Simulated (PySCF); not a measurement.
```json
{"atom": "C", "x (Å)": "-0.3773", "y (Å)": "-0.9413", "z (Å)": "-2.0417"}
{"atom": "Cl", "x (Å)": "0.2619", "y (Å)": "-0.8853", "z (Å)": "-3.6241"}
{"atom": "O", "x (Å)": "0.0555", "y (Å)": "-0.2153", "z (Å)": "-1.0495"}
{"atom": "Al", "x (Å)": "-0.0430", "y (Å)": "0.1367", "z (Å)": "0.6210"}
{"atom": "O", "x (Å)": "-1.1752", "y (Å)": "-0.6868", "z (Å)": "1.5571"}
{"atom": "O", "x (Å)": "0.9982", "y (Å)": "1.3019", "z (Å)": "1.2535"}
{"atom": "H", "x (Å)": "-1.3169", "y (Å)": "-0.5494", "z (Å)": "2.4945"}
{"atom": "H", "x (Å)": "1.6428", "y (Å)": "1.8109", "z (Å)": "0.7608"}
```

Geometry: PBE0-D3(BJ)/def2-SVP.

Theory: UKS B3LYP, IGLO-III on Al C Cl O, pcH-1 on H, non-relativistic, mean-field spin-orbit, GIAO (PySCF 2.14.0, density-fitted response routines).

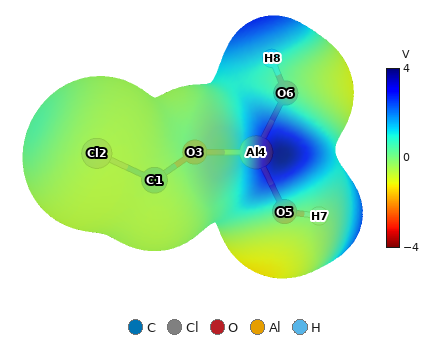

CH2AlClO3 (SMILES [OH][Al]([OH])[O][C]Cl) (triplet). The electrostatic potential painted on the density surface at 0.002 e/bohr³, seen at a tilt; the colour scale runs from red (negative) to blue (positive).

Question: Describe the electrostatic potential map.

Answer: The most negative region (about −1.2 V) lies over O5, the most positive (about +3.8 V) over Al4. Cl2 shows a σ-hole: about +0.5 V at the tip opposite its bond, against about −0.5 V on its flanks. O5 is a likely acceptor of a hydrogen bond.

Cost: the PySCF run behind this (8 atoms in its input) took 67 s of wall time on one thread of Arm Neoverse V1, with a peak memory of 0.87 GiB. The host was shared with other jobs, which can slow a run.
